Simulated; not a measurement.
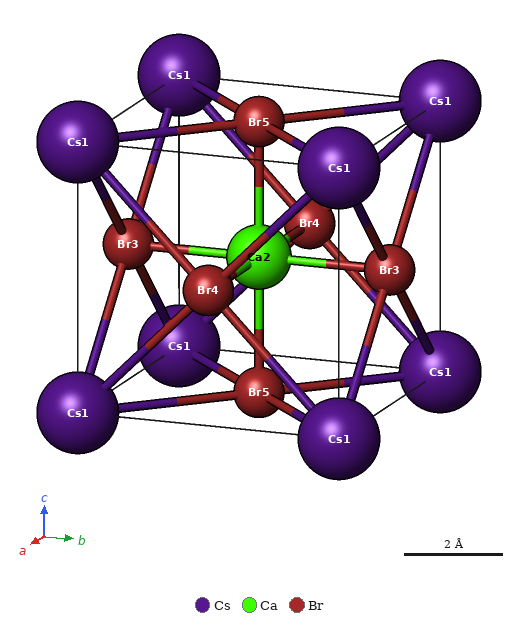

The structure (ball-and-stick view of the cell of the calculation, seen slightly off an axis; atoms are numbered from 1 in the order of the input).

## Single-point calculation of CsCaBr₃

- system: CsCaBr₃ (5 atoms in the cell)
- method: DFT, PBE, all-electron LAPW, scalar-relativistic, no spin polarisation

It belongs to a series of runs on one base structure; here: product, LAPW. Figures and captions count atoms from 1; the log counts them from 0 in places.

The program's output:
```
LAPW: plane waves up to 7.151 Å⁻¹, error target 5.0e-4 eV per atom; small_component_spin mean_spin; Ca in spheres of 1.440 Å, 16 of its electrons in bands, Dirac shells []; Br in spheres of 1.443 Å, 25 of its electrons in bands, Dirac shells []; Cs in spheres of 1.519 Å, 27 of its electrons in bands, Dirac shells [] (how accurate: hamiltonian.pseudopotentials.lapw.basis_error, Limitations)
Engine: dft, x86_64-unknown-linux-gnu
Pseudopotentials: kind: all_electron
Pseudopotential: Cs, LAPW, valence charge 27, lapw/all_electron/scalar/gaussian/Cs, Koelling and Harmon's equation, gaussian nucleus
Pseudopotential: Ca, LAPW, valence charge 16, lapw/all_electron/scalar/gaussian/Ca, Koelling and Harmon's equation, gaussian nucleus
Pseudopotential: Br, LAPW, valence charge 25, lapw/all_electron/scalar/gaussian/Br, Koelling and Harmon's equation, gaussian nucleus
Functional definition: PBE
  parameter kappa = 0.804
  parameter beta = 0.06672455060314922
  exchange = pbe_x(kappa = kappa, mu = beta*pi^2/3)
  correlation = pbe_c(beta = beta)
Crystal: 5 atoms, lattice volume = 191.685 Å³
Basis set: ecut = 194.8325652234405 eV, 1213 PW (Γ), exchange–correlation at level 2
Bands: 71, of which v1, the nominal top of the filled ones, is band 59 counted from 1 (58 counted from 0)
Symmetry: 48 space group operations
Space group: Pm-3m (ITA 221), of the structure as read, at distance tolerance 5.8e-5 Å
k-points: 10 of 64
Non-local potential: Cs, projectors of the file, none
Non-local potential: Ca, projectors of the file, none
Non-local potential: Br, projectors of the file, none
Initial density: superposition of atomic densities (chi_scale 0.1, normalization cell, long waves kept (reshape's long-wave potential 0.01 eV rms))
Initial wavefunctions: plane waves of lowest kinetic energy (no species holds an atomic orbital)
Functional: x = pbe(κ = 0.804, μ = 0.2195149727645171), c = pbe(β = 0.06672455060314922)
iter 1 solved again at ethr=7.58e-4 eV; its pass at ethr=1.00e-1 eV (dr2=8.94e-1 eV) is discarded
SCF iter   1: F=—  HF=-443185.742893 eV  |F-HF|=—  |Δ(HF+E_count)|=         —  Δρ=1.39e-2  dr2=8.95e-1  ethr=7.58e-4  ⟨swp⟩=2.6  Hψ=4403  notcnv=0
preconditioner: auto → Resta (q_TF=auto, 2.516 Å⁻¹)  ε∞=2.7  [insulator: Δε(μ)=4.782 eV  Ē_g=11.434 eV  σ=0.020 eV  W_gap=1.00  n_scr=56 (ndim 8)  ℏωp=14.7 eV  f_vac=0.238  D(μ)=0.00/eV (n_scr^D=0)  ε∞_Penn≈2.7]
SCF iter   2: F=—  HF=-443185.459718 eV  |F-HF|=—  |Δ(HF+E_count)|=   2.83e-1  Δρ=6.96e-3  dr2=2.50e-1  ethr=7.58e-4  ⟨swp⟩=3.0  Hψ=2288  notcnv=0
SCF iter   3: F=—  HF=-443185.458477 eV  |F-HF|=—  |Δ(HF+E_count)|=   1.24e-3  Δρ=3.13e-3  dr2=5.49e-2  ethr=2.12e-4  ⟨swp⟩=3.1  Hψ=2350  notcnv=0
iter 4 solved again at ethr=1.09e-6 eV; its pass at ethr=4.66e-5 eV (dr2=1.29e-3 eV) is discarded
SCF iter   4: F=—  HF=-443185.470008 eV  |F-HF|=—  |Δ(HF+E_count)|=         —  Δρ=5.85e-4  dr2=1.28e-3  ethr=1.09e-6  ⟨swp⟩=2.0  Hψ=3821  notcnv=0
the basis was enlarged: its passes take 306.7 KiB over the memory plan, 2 of 2 planned eigensolver slots
SCF iter   5: F=—  HF=-443185.468954 eV  |F-HF|=—  |Δ(HF+E_count)|=   1.05e-3  Δρ=2.36e-4  dr2=1.23e-4  ethr=1.09e-6  ⟨swp⟩=3.0  Hψ=2394  notcnv=0
SCF iter   6: F=—  HF=-443185.469177 eV  |F-HF|=—  |Δ(HF+E_count)|=   2.23e-4  Δρ=6.14e-5  dr2=1.18e-5  ethr=1.04e-7  ⟨swp⟩=3.0  Hψ=2298  notcnv=0
SCF iter   7: F=—  HF=-443185.469210 eV  |F-HF|=—  |Δ(HF+E_count)|=   3.34e-5  Δρ=1.95e-5  dr2=1.41e-6  ethr=1.00e-8  ⟨swp⟩=3.0  Hψ=2280  notcnv=0
SCF iter   8: F=-443185.469213 eV  HF=-443185.469213 eV  |F-HF|=6.13e-8  |Δ(HF+E_count)|=   2.46e-6  Δρ=3.96e-6  dr2=3.52e-8  ethr=1.19e-9  ⟨swp⟩=3.0  Hψ=2297  notcnv=0
SCF 1 converged in 8 iterations: F = -443185.469213 eV  dr2 = 3.52e-8
```

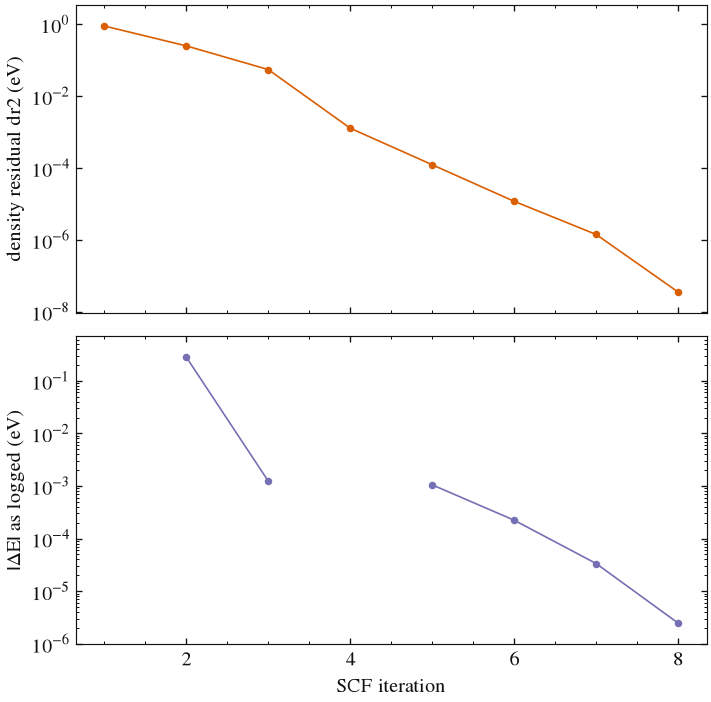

Convergence of the self-consistent field: density residual dr2 and size of the energy change against the SCF iteration. The residual falls at every step.

```
SCF converged after 8 iterations
Free energy (F): -443185.469213 eV
Harris-Foulkes:  -443185.469213 eV  (|F-HF|=6.13e-8)
Internal energy: -443185.469213 eV  (E = F + TS)
E sigma→0 (E₀):  -443185.469213 eV
Fermi energy:    5.924491 eV
--- Per-component energies (eV) ---
  E_band       = -10030.708592
  E_kinetic    = 462040.598762
  E_xc         = -13762.060937
  E_electrostatic = -891464.007037  (all electrons and nuclei)
  E_smearing   = -0.000000  (= −TS)
  E_closure    = 0.000000  (closes the sum)
  E_atoms      = -443167.857509  (free atoms, spherical and without spin; not in F)
  Σ components = -443185.469213   (vs F -443185.469213, Δ=0.00e0)
  Basis errors (estimates in eV, not in F): energy 2.9e-4 per atom: plane waves 2.6e-4 (1.4e-4 summed), levels above the bands 1.4e-139, relativity 5.9e-9, radial functions 2.3e-5, core shells 6.2e-8; eigenvalues (radial functions only) 1.1e-5; not estimated: angular momenta, meshes, grids; target (lapw.basis_error) 5.0e-4; muffin-tin radii Ca 1.440 Å, Br 1.443 Å, Cs 1.519 Å
--- Forces (eV/Å), atoms counted from 1 ---
  atom   1  Cs     0.00000000     0.00000000     0.00000000
  atom   2  Ca    -0.00000000     0.00000000     0.00000000
  atom   3  Br     0.00000000     0.00000000    -0.00000000
  atom   4  Br    -0.00000000    -0.00000000    -0.00000000
  atom   5  Br     0.00000000    -0.00000000    -0.00000000
  max |Σ_I F_I| component: 3.59e-30 eV/Å
--- Stress (GPa, compression-positive) ---
        0.010446       0.000000       0.000000
        0.000000       0.010446       0.000000
        0.000000       0.000000       0.010446
  P = ⅓ Tr σ = 0.0104 GPa (0.104 kbar)
--- Band table (eV; the first three rows and the last of 10) ---
  k-point 0: bands = ["-322.8458", "-322.8458", "-322.8458", "-226.2232", "-226.2232", "-226.2232", "-209.4549", "-161.6673", "-161.6673", "-161.6673", "-161.6246", "-161.6246", "-161.6246", "-161.6246", "-161.6246", "-161.6246", "-149.9913", "-149.9913", "-149.9913", "-63.5133", "-63.5133", "-63.5131", "-63.5131", "-63.5131", "-54.9610", "-54.9610", "-54.9610", "-54.9466", "-54.9466", "-54.9466", "-54.9465", "-54.9465", "-54.9465", "-54.9126", "-54.9126", "-54.9126", "-54.9123", "-54.9123", "-54.9123", "-35.4352", "-16.4549", "-16.4549", "-16.4549", "-16.0253", "-9.2552", "-8.9582", "-8.9582", "-2.8355", "-2.8355", "-2.8355", "2.0198", "2.0198", "2.0198", "3.1736", "3.1736", "3.1736", "3.4553", "3.4553", "3.4553", "8.0996", "8.4381", "8.4381", "8.4381", "9.4119", "9.4119", "9.6239", "9.6239", "10.0681", "11.1792", "11.1792", "11.1792"]
  k-point 1: bands = ["-322.8458", "-322.8458", "-322.8458", "-226.2232", "-226.2232", "-226.2232", "-209.4549", "-161.6673", "-161.6673", "-161.6673", "-161.6246", "-161.6246", "-161.6246", "-161.6246", "-161.6246", "-161.6246", "-149.9913", "-149.9913", "-149.9913", "-63.5133", "-63.5133", "-63.5131", "-63.5131", "-63.5131", "-54.9610", "-54.9610", "-54.9610", "-54.9466", "-54.9466", "-54.9466", "-54.9465", "-54.9465", "-54.9465", "-54.9126", "-54.9126", "-54.9126", "-54.9123", "-54.9123", "-54.9123", "-35.4352", "-16.4622", "-16.4548", "-16.4548", "-16.0244", "-9.2116", "-8.9626", "-8.9570", "-2.8284", "-2.8284", "-2.8272", "1.9203", "2.0754", "2.0754", "3.0052", "3.0565", "3.0565", "3.0959", "3.3664", "3.3664", "8.5175", "8.7527", "8.9059", "8.9059", "9.6069", "9.7206", "9.9159", "9.9707", "10.9277", "10.9896", "11.4350", "11.4350"]
  k-point 2: bands = ["-322.8458", "-322.8458", "-322.8458", "-226.2232", "-226.2232", "-226.2232", "-209.4549", "-161.6673", "-161.6673", "-161.6673", "-161.6246", "-161.6246", "-161.6246", "-161.6246", "-161.6246", "-161.6246", "-149.9913", "-149.9913", "-149.9913", "-63.5133", "-63.5133", "-63.5131", "-63.5131", "-63.5131", "-54.9610", "-54.9610", "-54.9610", "-54.9466", "-54.9465", "-54.9465", "-54.9465", "-54.9465", "-54.9465", "-54.9126", "-54.9126", "-54.9126", "-54.9123", "-54.9123", "-54.9123", "-35.4352", "-16.4695", "-16.4547", "-16.4547", "-16.0235", "-9.1672", "-8.9671", "-8.9558", "-2.8212", "-2.8212", "-2.8189", "1.8304", "2.1478", "2.1478", "2.6275", "2.9094", "2.9094", "3.0224", "3.3011", "3.3011", "8.6077", "9.3685", "9.4839", "9.4839", "9.6167", "9.9297", "10.5411", "10.7924", "10.7975", "11.6794", "11.6794", "12.1808"]
  k-point 9: bands = ["-322.8458", "-322.8458", "-322.8458", "-226.2232", "-226.2232", "-226.2232", "-209.4549", "-161.6673", "-161.6673", "-161.6673", "-161.6246", "-161.6246", "-161.6246", "-161.6246", "-161.6246", "-161.6246", "-149.9913", "-149.9913", "-149.9913", "-63.5133", "-63.5133", "-63.5131", "-63.5131", "-63.5131", "-54.9610", "-54.9610", "-54.9610", "-54.9465", "-54.9465", "-54.9465", "-54.9465", "-54.9465", "-54.9465", "-54.9126", "-54.9126", "-54.9126", "-54.9123", "-54.9123", "-54.9123", "-35.4351", "-16.4689", "-16.4689", "-16.4689", "-16.0214", "-8.9636", "-8.9636", "-8.9636", "-2.8837", "-2.8837", "-2.8837", "0.9324", "2.2697", "2.2697", "2.2697", "2.3721", "2.3721", "3.7061", "3.7061", "3.7061", "9.6595", "9.6595", "9.6595", "9.9403", "10.1095", "10.1095", "10.1095", "11.8184", "11.8184", "11.8465", "11.8465", "12.9326"]
```

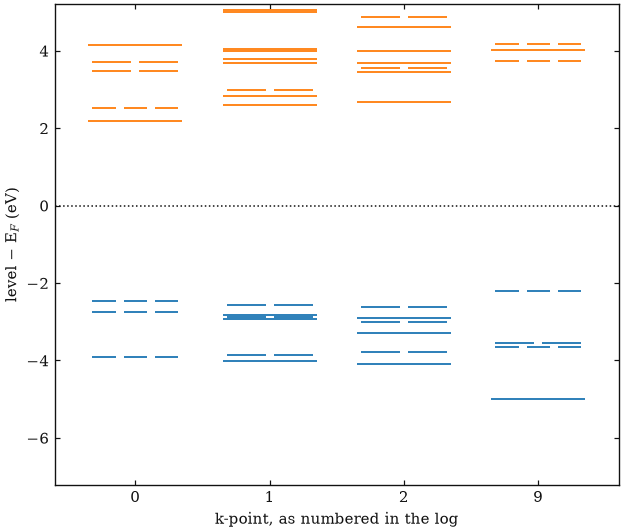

Kohn–Sham levels near the Fermi level (dotted) at the few k-points that the log prints; levels within 0.02 eV of each other stand side by side. Among these points the highest filled and lowest empty levels are 4.39 eV apart, which is the gap on the mesh.

This output came from the following input.

Input file:
```yaml
crystal:
  lattice:
    - [5.7658399441, 0.0, 0.0]
    - [0.0, 5.7658399441, 0.0]
    - [0.0, 0.0, 5.7658399441]
  atoms:
    - { symbol: Cs, position: [0.0, 0.0, 0.0] }
    - { symbol: Ca, position: [0.5, 0.5, 0.5] }
    - { symbol: Br, position: [0.5, 0.0, 0.5] }
    - { symbol: Br, position: [0.0, 0.5, 0.5] }
    - { symbol: Br, position: [0.5, 0.5, 0.0] }
kpoints:
  mp_grid: { grid: [4, 4, 4] }
scf:
  occupations: { method: fermi_dirac, width: 0.02 }
hamiltonian:
  xc: pbe
  pseudopotentials: { kind: all_electron, lapw: { basis_error: 0.0005 } }
output:
  forces: true
  stress: true
  eigenvalues: true
```

Launched with:
```bash
dft run input.yaml --threads 2 --pin off --max-ram 5120MiB --backend cpu --events-out ev --progress --plain --runs-dir out
```

Results in brief:

- outcome: converged
- space group (tolerance 0.01 Å): Pm-3m (221)
- electrons in bands (core shells apart): 118
- free energy: −443185.4692 eV
- Fermi energy: 5.924 eV
- gap on the k-point mesh: 4.39 eV
- pressure: 0.01 GPa
- largest force (length of the vector): under 0.001 eV/Å
- hardware: 2 threads of AMD EPYC (Zen 5), 32 GiB of memory available, shared host
- wall time: 5.4 s (CPU time 10 s)
- peak memory: 0.47 GiB
